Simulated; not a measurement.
Molecular dynamics of CH₆ClNSi₂ (part 5 of 6)

CH₆ClNSi₂, SMILES C=N[SiH]([SiH3])Cl; RKS r2SCAN-D4/STO-3G. It belongs to a series of runs on one base structure; here: dynamics from the start.

Geometry of the input (Å):
```
C  -1.7238  1.4768  0.4926
N  -1.4225  0.2096  0.4878
Si -0.1777  -0.3456  -0.7015
Si 1.6100  -1.2125  0.3871
Cl 0.4345  1.2377  -1.9881
H  -2.4822  1.8415  1.2142
H  -1.2937  2.2583  -0.1742
H  -0.8522  -1.3036  -1.5603
H  2.5503  -1.7481  -0.5706
H  2.2614  -0.1941  1.1775
H  1.1613  -2.2771  1.2561
```

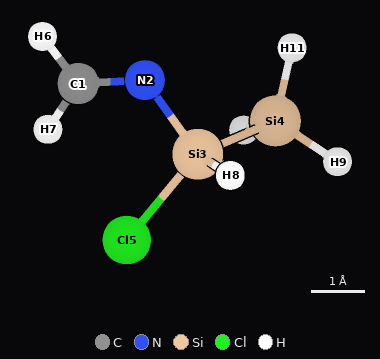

Figure 1. The geometry at step 304 of the log (ball-and-stick view, seen at an oblique angle; atoms are numbered from 1 in the order of the input).

**Trajectory as extended XYZ, continued**
```
11
Properties=species:S:1:pos:R:3:forces:R:3 step=233 time_fs=116.5 energy=-30549.77542 temperature=144.0
C    -1.6122    1.4409    0.5944    0.3057  -0.8393   0.0508
N    -1.4372    0.1638    0.4417    0.1914  -0.7082  -0.2535
Si   -0.2017   -0.3793   -0.7879    0.1992   0.2347   0.8188
Si    1.5746   -1.1608    0.4327   -1.0820   0.4146  -0.7479
Cl    0.4427    1.2514   -1.9872   -0.0340   0.0192  -0.1277
H    -2.2662    1.7664    1.4032   -0.5294   0.4607   0.3453
H    -1.1009    2.1992    0.0054    0.2505   0.9555  -0.4064
H    -0.8610   -1.3257   -1.6559   -0.0499  -0.1287  -0.1683
H     2.2985   -2.1433   -0.2616    0.5669  -0.7838  -0.6569
H     2.4422   -0.1035    0.7682    0.5798   0.8080   0.2142
H     1.0716   -1.7360    1.6135   -0.3981  -0.4328   0.9317
11
Properties=species:S:1:pos:R:3:forces:R:3 step=239 time_fs=119.5 energy=-30549.78159 temperature=152.4
C    -1.6038    1.4367    0.5829    0.0424   1.4982   0.2986
N    -1.4382    0.1661    0.4526    0.5131  -1.4423  -0.6958
Si   -0.1975   -0.3739   -0.7981    0.0569  -0.1602   1.1681
Si    1.5758   -1.1648    0.4398    0.2632  -0.2264  -0.6540
Cl    0.4337    1.2528   -1.9849    0.0260   0.2025  -0.2673
H    -2.3017    1.7682    1.4118    0.5412   0.1861  -0.8485
H    -1.0563    2.2203   -0.0443   -0.7709  -0.3542   0.7461
H    -0.8510   -1.3385   -1.6662    0.0413   0.0515  -0.0360
H     2.3268   -2.2022   -0.2833   -0.3521   0.4482   0.2311
H     2.5057   -0.1059    0.8102   -0.2885  -0.1319  -0.1267
H     1.0415   -1.7552    1.6373   -0.0725  -0.0714   0.1844
11
Properties=species:S:1:pos:R:3:forces:R:3 step=245 time_fs=122.5 energy=-30549.74482 temperature=123.6
C    -1.5948    1.4412    0.5732   -0.0015   0.6836   0.1185
N    -1.4362    0.1601    0.4594    0.4985  -0.8542  -0.7786
Si   -0.1931   -0.3689   -0.8048    0.0289  -0.4975   1.3085
Si    1.5774   -1.1694    0.4452    0.4501  -0.6066   0.1954
Cl    0.4247    1.2547   -1.9833    0.0908   0.3547  -0.3873
H    -2.3022    1.7890    1.3611    0.1875   0.2357  -0.2771
H    -1.0668    2.2232   -0.0422   -0.3970  -0.1601   0.3564
H    -0.8376   -1.3472   -1.6796    0.1142   0.2091   0.1058
H     2.3305   -2.2304   -0.2904   -0.6049   0.8077   0.5050
H     2.5485   -0.1154    0.8429   -0.7676  -0.5906  -0.3284
H     1.0055   -1.7803    1.6763    0.4012   0.4182  -0.8181
11
Properties=species:S:1:pos:R:3:forces:R:3 step=251 time_fs=125.5 energy=-30549.77335 temperature=150.7
C    -1.5858    1.4496    0.5644   -0.1583  -1.6344   0.1337
N    -1.4312    0.1492    0.4616    0.2540   0.4604  -0.6226
Si   -0.1885   -0.3653   -0.8075    0.2880  -0.4977   1.5063
Si    1.5801   -1.1758    0.4509   -0.8066  -0.0804   0.1388
Cl    0.4158    1.2575   -1.9826    0.1439   0.4475  -0.4600
H    -2.2915    1.8309    1.2910   -0.6624   0.2601   0.8033
H    -1.1048    2.2203   -0.0170    0.7181   0.8383  -0.8611
H    -0.8156   -1.3400   -1.6858   -0.0003   0.0784   0.0184
H     2.2892   -2.1992   -0.2611    0.1287  -0.2203  -0.1937
H     2.5337   -0.1671    0.8510   -0.1178   0.1503  -0.0751
H     0.9990   -1.7747    1.6555    0.2126   0.1978  -0.3881
11
Properties=species:S:1:pos:R:3:forces:R:3 step=257 time_fs=128.5 energy=-30549.70771 temperature=97.1
C    -1.5780    1.4492    0.5563   -0.4663  -0.0482   0.0451
N    -1.4246    0.1407    0.4599    0.0467   1.2450  -0.4650
Si   -0.1830   -0.3631   -0.8056    0.5318  -0.3920   1.5886
Si    1.5805   -1.1824    0.4569   -1.4375   0.5094  -0.9596
Cl    0.4072    1.2614   -1.9830    0.1859   0.4695  -0.4759
H    -2.3214    1.8876    1.2724    0.3158  -0.6046  -0.0389
H    -1.0970    2.2671   -0.0471    0.1080  -0.6124  -0.0046
H    -0.7936   -1.3266   -1.6909   -0.1401  -0.1121  -0.1069
H     2.2574   -2.1851   -0.2472    0.6352  -0.9242  -0.6769
H     2.5098   -0.2056    0.8532    0.6211   0.9082   0.2172
H     1.0072   -1.7555    1.6080   -0.4006  -0.4386   0.8769
11
Properties=species:S:1:pos:R:3:forces:R:3 step=263 time_fs=131.5 energy=-30549.75834 temperature=142.1
C    -1.5732    1.4475    0.5484   -0.3129   0.5902  -0.3173
N    -1.4175    0.1395    0.4552   -0.0802   1.3006  -0.3197
Si   -0.1758   -0.3623   -0.7988    0.4626  -0.4575   1.2256
Si    1.5770   -1.1878    0.4602   -0.1369  -0.0555  -1.0234
Cl    0.3990    1.2665   -1.9846    0.2128   0.4277  -0.4274
H    -2.3311    1.8986    1.2566    0.5672  -0.7357  -0.2301
H    -1.0767    2.2707   -0.0821   -0.2871  -1.1259   0.5192
H    -0.7820   -1.3205   -1.7031   -0.0877  -0.0325   0.0328
H     2.2698   -2.2351   -0.2806   -0.0966   0.2416   0.1653
H     2.5273   -0.1791    0.8691   -0.0711   0.0838  -0.0892
H     0.9878   -1.7671    1.6220   -0.1702  -0.2366   0.4641
11
Properties=species:S:1:pos:R:3:forces:R:3 step=269 time_fs=134.5 energy=-30549.75104 temperature=139.0
C    -1.5705    1.4484    0.5383    0.0157  -1.3612  -0.3034
N    -1.4108    0.1460    0.4486   -0.1064   0.6761  -0.1967
Si   -0.1672   -0.3628   -0.7883    0.2383  -0.5023   0.6707
Si    1.5727   -1.1935    0.4606    0.3881  -0.5727   0.0945
Cl    0.3912    1.2726   -1.9872    0.2178   0.3298  -0.3162
H    -2.3028    1.8546    1.2302   -0.5042   0.1813   0.7137
H    -1.0724    2.1939   -0.0841    0.4155   0.5674  -0.4349
H    -0.7774   -1.3167   -1.7120    0.0279   0.1104   0.2395
H     2.2774   -2.2698   -0.3036   -0.4742   0.8751   0.6274
H     2.5402   -0.1438    0.8782   -0.6799  -0.6739  -0.3482
H     0.9563   -1.7964    1.6707    0.4615   0.3700  -0.7464
11
Properties=species:S:1:pos:R:3:forces:R:3 step=275 time_fs=137.5 energy=-30549.82405 temperature=203.3
C    -1.5681    1.4413    0.5263   -0.2951  -0.4137   0.1413
N    -1.4047    0.1565    0.4406    0.0338  -0.6216  -0.1809
Si   -0.1577   -0.3649   -0.7755    0.1155  -0.2868   0.3496
Si    1.5693   -1.2007    0.4612   -0.4002  -0.1839   0.4226
Cl    0.3839    1.2797   -1.9906    0.2149   0.1723  -0.1775
H    -2.3044    1.8189    1.2522   -0.0616   0.3299   0.1391
H    -1.0399    2.1540   -0.1142    0.1217   0.8394  -0.1920
H    -0.7715   -1.3052   -1.7025   -0.0066   0.0029   0.1732
H     2.2508   -2.2396   -0.2802    0.0743   0.0620   0.0404
H     2.5028   -0.1574    0.8608   -0.1733  -0.2004  -0.1213
H     0.9590   -1.7991    1.6657    0.3766   0.2997  -0.5945
11
Properties=species:S:1:pos:R:3:forces:R:3 step=281 time_fs=140.5 energy=-30549.72313 temperature=120.7
C    -1.5676    1.4322    0.5148   -0.1760   2.0235   0.0658
N    -1.3983    0.1633    0.4314    0.1661  -1.5706  -0.1550
Si   -0.1478   -0.3678   -0.7614    0.0496   0.0652   0.0915
Si    1.5647   -1.2085    0.4627   -1.0021   0.4856  -0.4621
Cl    0.3771    1.2871   -1.9945    0.2146  -0.0330  -0.0358
H    -2.3101    1.8088    1.2845    0.6614   0.0760  -0.7633
H    -1.0023    2.1757   -0.1542   -0.8976  -0.3078   0.9476
H    -0.7668   -1.2943   -1.6791   -0.1105  -0.2140  -0.0442
H     2.2317   -2.2060   -0.2548    0.7089  -0.9119  -0.6821
H     2.4534   -0.1840    0.8342    0.7112   0.7571   0.2702
H     0.9894   -1.7807    1.6188   -0.3255  -0.3700   0.7675
11
Properties=species:S:1:pos:R:3:forces:R:3 step=287 time_fs=143.5 energy=-30549.82106 temperature=205.5
C    -1.5681    1.4353    0.5037    0.1263   0.7748   0.0524
N    -1.3910    0.1613    0.4213   -0.0192  -0.9638   0.1073
Si   -0.1377   -0.3705   -0.7471   -0.1425   0.2196  -0.5579
Si    1.5575   -1.2151    0.4630    0.3890   0.0915  -0.7409
Cl    0.3707    1.2946   -1.9985    0.2089  -0.2533   0.1015
H    -2.2712    1.8094    1.2644   -0.2238   0.3241   0.0314
H    -1.0295    2.1835   -0.1271   -0.2794   0.1486   0.2114
H    -0.7702   -1.2998   -1.6574   -0.0391  -0.1689  -0.0312
H     2.2628   -2.2349   -0.2765    0.0494   0.0053  -0.0254
H     2.4540   -0.1582    0.8262    0.2492   0.1822   0.1097
H     0.9975   -1.7888    1.6271   -0.3186  -0.3601   0.7417
11
Properties=species:S:1:pos:R:3:forces:R:3 step=293 time_fs=146.5 energy=-30549.72555 temperature=127.1
C    -1.5683    1.4433    0.4934   -0.2049  -1.1823   0.6473
N    -1.3838    0.1537    0.4119   -0.3766   0.5119   0.4640
Si   -0.1280   -0.3727   -0.7345   -0.3902   0.1826  -1.3294
Si    1.5513   -1.2215    0.4614    1.4176  -0.5094   0.5477
Cl    0.3648    1.3015   -2.0023    0.2059  -0.4538   0.2076
H    -2.2490    1.8352    1.2450   -0.7314   0.1702   0.5214
H    -1.0767    2.2084   -0.0860    0.7065   0.8521  -0.8949
H    -0.7761   -1.3186   -1.6373    0.1396   0.0503   0.1141
H     2.2994   -2.2655   -0.3017   -0.5782   0.8061   0.5698
H     2.4743   -0.1187    0.8270   -0.5189  -0.7574  -0.1622
H     0.9831   -1.8228    1.6885    0.3305   0.3297  -0.6855
11
Properties=species:S:1:pos:R:3:forces:R:3 step=299 time_fs=149.5 energy=-30549.71904 temperature=122.5
C    -1.5697    1.4457    0.4872   -0.2823   0.5275   0.6273
N    -1.3789    0.1489    0.4052   -0.5715   1.4451   0.6588
Si   -0.1194   -0.3743   -0.7258   -0.4661   0.2672  -1.6056
Si    1.5491   -1.2293    0.4613    0.9572  -0.2847   1.1144
Cl    0.3594    1.3073   -2.0056    0.2152  -0.6130   0.2633
H    -2.2774    1.8702    1.2576    0.2100  -0.6283  -0.4847
H    -1.0796    2.2838   -0.1026   -0.0956  -0.9334   0.1310
H    -0.7713   -1.3347   -1.6090    0.1512   0.0734   0.0325
H     2.2935   -2.2368   -0.2854   -0.2154   0.2127   0.1464
H     2.4576   -0.1350    0.8168   -0.2611  -0.4582  -0.0330
H     0.9923   -1.8334    1.7011    0.3583   0.3918  -0.8504
11
Properties=species:S:1:pos:R:3:forces:R:3 step=304 time_fs=152.0 energy=-30549.69021 temperature=99.1
C    -1.5723    1.4492    0.4855   -0.1086   0.6514   0.2647
N    -1.3773    0.1513    0.4026   -0.5654   1.5737   0.6799
Si   -0.1132   -0.3750   -0.7222   -0.4145   0.4881  -1.4465
Si    1.5495   -1.2366    0.4636    0.0628   0.3464   0.4657
Cl    0.3552    1.3111   -2.0079    0.2178  -0.6976   0.2899
H    -2.2951    1.8646    1.2448    0.2353  -0.5652  -0.4397
H    -1.0816    2.2995   -0.1160   -0.2895  -1.2765   0.4254
H    -0.7579   -1.3439   -1.5832    0.0239  -0.0637  -0.1773
H     2.2743   -2.1982   -0.2618    0.4861  -0.7889  -0.5974
H     2.4274   -0.1776    0.8063    0.5231   0.4963   0.2860
H     1.0214   -1.8190    1.6608   -0.1711  -0.1639   0.2493
11
Properties=species:S:1:pos:R:3:forces:R:3 step=310 time_fs=155.0 energy=-30549.71270 temperature=119.6
C    -1.5762    1.4562    0.4851   -0.1357  -1.3775   0.2218
N    -1.3786    0.1628    0.4033   -0.3436   0.8793   0.5399
Si   -0.1070   -0.3744   -0.7219   -0.4821   0.6204  -1.1607
Si    1.5505   -1.2443    0.4674    0.6273   0.4628  -0.6214
Cl    0.3507    1.3140   -2.0100    0.2107  -0.7234   0.3045
H    -2.3069    1.8206    1.2042   -0.6139   0.2463   0.5151
H    -1.0987    2.2352   -0.1088    0.5219   0.5059  -0.5444
H    -0.7399   -1.3599   -1.5661   -0.0589  -0.0807  -0.2655
H     2.2845   -2.2071   -0.2754    0.2550  -0.5035  -0.3694
H     2.4300   -0.1926    0.8153    0.5810   0.5668   0.3034
H     1.0411   -1.8169    1.6364   -0.5617  -0.5964   1.0767
11
Properties=species:S:1:pos:R:3:forces:R:3 step=316 time_fs=158.0 energy=-30549.75159 temperature=154.3
C    -1.5815    1.4553    0.4866   -0.6054  -0.3065   0.3338
N    -1.3819    0.1793    0.4072    0.0729  -0.6786   0.2445
Si   -0.1023   -0.3720   -0.7252   -0.7355   0.4317  -0.9084
Si    1.5535   -1.2509    0.4700    1.6495  -0.1635   0.2613
Cl    0.3467    1.3153   -2.0114    0.2185  -0.6779   0.2728
H    -2.3590    1.7916    1.1950   -0.0120   0.3859   0.0327
H    -1.0796    2.2010   -0.1382    0.2109   0.7018  -0.2073
H    -0.7257   -1.3807   -1.5698    0.0171   0.1714  -0.0898
H     2.3129   -2.2540   -0.3164   -0.5332   0.5723   0.4917
H     2.4751   -0.1679    0.8474   -0.3399  -0.5319  -0.0865
H     1.0209   -1.8569    1.6858    0.0571   0.0953  -0.3447
11
Properties=species:S:1:pos:R:3:forces:R:3 step=322 time_fs=161.0 energy=-30549.67081 temperature=87.4
C    -1.5908    1.4531    0.4900   -0.4061   2.0604  -0.3948
N    -1.3848    0.1919    0.4128    0.3587  -1.8443  -0.0113
Si   -0.0998   -0.3682   -0.7314   -0.7770   0.2851  -0.4881
Si    1.5613   -1.2579    0.4732    1.1749  -0.2549   0.9958
Cl    0.3432    1.3148   -2.0121    0.2434  -0.5833   0.2048
H    -2.4119    1.7937    1.1889    0.7466   0.1937  -0.5188
H    -1.0477    2.2176   -0.1790   -0.8376  -0.4470   1.0217
H    -0.7105   -1.3880   -1.5819    0.0216   0.2909   0.0134
H     2.3022   -2.2604   -0.3220   -0.4295   0.5051   0.4534
H     2.4972   -0.1816    0.8745   -0.4950  -0.6946  -0.1847
H     1.0028   -1.8917    1.7121    0.4001   0.4889  -1.0913
11
Properties=species:S:1:pos:R:3:forces:R:3 step=328 time_fs=164.0 energy=-30549.79507 temperature=194.5
C    -1.6029    1.4631    0.4908    0.0088   0.5152  -0.5424
N    -1.3857    0.1941    0.4184    0.1669  -1.2736  -0.0264
Si   -0.0996   -0.3635   -0.7390   -0.4251   0.4012   0.0787
Si    1.5725   -1.2655    0.4792   -0.3308   0.4198   0.2885
Cl    0.3402    1.3130   -2.0123    0.2695  -0.4527   0.1287
H    -2.4128    1.8152    1.1482   -0.0338   0.3140   0.2448
H    -1.0753    2.2100   -0.1470   -0.2187   0.2710   0.2507
H    -0.6945   -1.3726   -1.5945   -0.1292   0.0921  -0.0952
H     2.2600   -2.2312   -0.2950    0.4046  -0.5673  -0.4129
H     2.4843   -0.2465    0.8891    0.3450   0.2931   0.1527
H     1.0134   -1.8910    1.6572   -0.0573  -0.0128  -0.0674
11
Properties=species:S:1:pos:R:3:forces:R:3 step=334 time_fs=167.0 energy=-30549.73187 temperature=143.3
C    -1.6155    1.4765    0.4884   -0.1865  -1.5697   0.0913
N    -1.3858    0.1889    0.4239   -0.2362   0.2233   0.0161
Si   -0.1007   -0.3574   -0.7465   -0.0610   0.4310   0.4773
Si    1.5831   -1.2720    0.4859   -0.4599   0.7456  -1.2144
Cl    0.3379    1.3100   -2.0122    0.3080  -0.2871   0.0353
H    -2.4136    1.8610    1.1255   -0.3998   0.0349   0.6052
H    -1.1177    2.2289   -0.0977    0.7260   1.0515  -0.8425
H    -0.6892   -1.3489   -1.6150   -0.2137  -0.0780  -0.1390
H     2.2466   -2.2427   -0.2973    0.4814  -0.6009  -0.4712
H     2.4976   -0.2908    0.9157    0.6799   0.6909   0.2956
H     1.0174   -1.8932    1.5989   -0.6383  -0.6414   1.1464
11
Properties=species:S:1:pos:R:3:forces:R:3 step=340 time_fs=170.0 energy=-30549.76846 temperature=175.8
C    -1.6291    1.4814    0.4857    0.1194   0.1512  -0.2190
N    -1.3872    0.1847    0.4295   -0.4248   1.2032  -0.0628
Si   -0.1021   -0.3502   -0.7526   -0.0170   0.1100   0.5579
Si    1.5926   -1.2765    0.4895    0.3207  -0.0726  -0.6547
Cl    0.3364    1.3063   -2.0121    0.3647  -0.0948  -0.0792
H    -2.4384    1.9060    1.1457    0.4717  -0.7160  -0.1354
H    -1.1153    2.3132   -0.1006   -0.2469  -0.9178   0.2554
H    -0.7005   -1.3295   -1.6454   -0.0834   0.0384   0.0855
H     2.2686   -2.2970   -0.3327   -0.2309   0.5248   0.4198
H     2.5589   -0.2869    0.9630   -0.2891  -0.2815  -0.1605
H     0.9769   -1.9394    1.6190    0.0157   0.0553  -0.0070
11
Properties=species:S:1:pos:R:3:forces:R:3 step=346 time_fs=173.0 energy=-30549.67993 temperature=101.9
C    -1.6419    1.4861    0.4818    0.4787   0.0340  -0.2052
N    -1.3911    0.1875    0.4346   -0.3540   1.3554  -0.2115
Si   -0.1035   -0.3425   -0.7570   -0.0607  -0.1832   0.6526
Si    1.6029   -1.2811    0.4911    0.0118  -0.4915   0.2512
Cl    0.3357    1.3024   -2.0121    0.4115   0.1079  -0.1792
H    -2.4318    1.8964    1.1611    0.2331  -0.5708  -0.0624
H    -1.1262    2.3341   -0.0913   -0.3460  -1.1170   0.2673
H    -0.7192   -1.3071   -1.6690    0.0482   0.1126   0.2738
H     2.2757   -2.3139   -0.3383   -0.3267   0.7023   0.5437
H     2.6003   -0.3018    0.9988   -0.7122  -0.6185  -0.3714
H     0.9364   -1.9825    1.6416    0.6163   0.6688  -0.9590
11
Properties=species:S:1:pos:R:3:forces:R:3 step=352 time_fs=176.0 energy=-30549.74877 temperature=161.9
C    -1.6518    1.4896    0.4769    0.0835  -1.9594   0.6035
N    -1.3971    0.1983    0.4385   -0.0138   0.6081  -0.4065
Si   -0.1052   -0.3353   -0.7594    0.0309  -0.1944   1.0105
Si    1.6130   -1.2870    0.4932   -1.1753   0.1712  -0.1459
Cl    0.3361    1.2987   -2.0126    0.4381   0.2866  -0.2525
H    -2.4100    1.8422    1.1756   -0.5523   0.1628   0.4763
H    -1.1578    2.2766   -0.0692    0.6486   0.8705  -0.9492
H    -0.7352   -1.2770   -1.6712    0.0026  -0.0886   0.1684
H     2.2601   -2.2790   -0.3040    0.3011  -0.2837  -0.2798
H     2.5890   -0.3618    1.0071    0.0064   0.1822   0.0025
H     0.9417   -1.9756    1.5937    0.2301   0.2447  -0.2273
11
Properties=species:S:1:pos:R:3:forces:R:3 step=358 time_fs=179.0 energy=-30549.68256 temperature=106.8
C    -1.6609    1.4819    0.4757   -0.1281   0.0550   0.6347
N    -1.4030    0.2126    0.4399    0.5460  -0.9338  -0.5796
Si   -0.1067   -0.3286   -0.7586    0.0804  -0.1743   1.3369
Si    1.6197   -1.2923    0.4944   -1.3356   0.8586  -1.5970
Cl    0.3375    1.2957   -2.0136    0.4533   0.3968  -0.3046
H    -2.4234    1.7968    1.2201    0.0550   0.3469  -0.2458
H    -1.1495    2.2701   -0.1110   -0.1350   0.2390  -0.1295
H    -0.7513   -1.2544   -1.6595   -0.0689  -0.2941  -0.0049
H     2.2676   -2.2644   -0.2905    0.5285  -0.6892  -0.6342
H     2.5781   -0.4068    1.0158    0.6368   0.8530   0.3479
H     0.9625   -1.9520    1.5322   -0.6325  -0.6578   1.1759
11
Properties=species:S:1:pos:R:3:forces:R:3 step=364 time_fs=182.0 energy=-30549.69025 temperature=114.4
C    -1.6709    1.4744    0.4788    0.0887   2.0830   0.0006
N    -1.4058    0.2213    0.4378    0.8746  -1.9298  -0.5254
Si   -0.1081   -0.3225   -0.7538   -0.0635  -0.4009   1.1984
Si    1.6228   -1.2955    0.4914   -0.3395   0.1548  -1.0957
Cl    0.3401    1.2936   -2.0155    0.4457   0.4222  -0.3221
H    -2.4351    1.7802    1.2467    0.3857   0.3630  -0.6476
H    -1.1512    2.2841   -0.1642   -0.9287  -0.7580   0.9056
H    -0.7718   -1.2546   -1.6461    0.0545  -0.1739   0.0769
H     2.3129   -2.2975   -0.3219   -0.2105   0.3324   0.2013
H     2.6096   -0.3904    1.0478   -0.2118   0.0820  -0.1240
H     0.9408   -1.9732    1.5529   -0.0952  -0.1748   0.3320
11
Properties=species:S:1:pos:R:3:forces:R:3 step=370 time_fs=185.0 energy=-30549.68897 temperature=114.8
C    -1.6803    1.4793    0.4823    0.0612   0.0183   0.0650
N    -1.4034    0.2191    0.4326    0.5753  -1.1589  -0.1043
Si   -0.1096   -0.3176   -0.7453   -0.1216  -0.6347   0.7793
Si    1.6245   -1.2981    0.4851   -0.2103  -0.3676   0.2644
Cl    0.3437    1.2925   -2.0181    0.4108   0.3638  -0.2957
H    -2.4219    1.7956    1.2268   -0.3324   0.4205   0.1170
H    -1.2200    2.2499   -0.1551    0.0360   0.5310  -0.1360
H    -0.7875   -1.2691   -1.6257    0.2118   0.0383   0.1982
H     2.3439   -2.3075   -0.3405   -0.5240   0.7135   0.5216
H     2.6259   -0.3647    1.0704   -0.7979  -0.4966  -0.4860
H     0.9118   -2.0084    1.6005    0.6908   0.5725  -0.9235
```

Run time: the r2SCAN-D4/STO-3G dynamics run behind this (11 atoms in its input) needed 18 min (wall time) on one thread of Intel Xeon at 2.7 GHz, with a peak memory of 0.11 GiB. Command: `dft run input.yaml --threads 1 --pin off --max-ram 2048MiB --backend cpu --events-out ev --progress --plain --runs-dir out`. The host was shared, and the program was a development build.
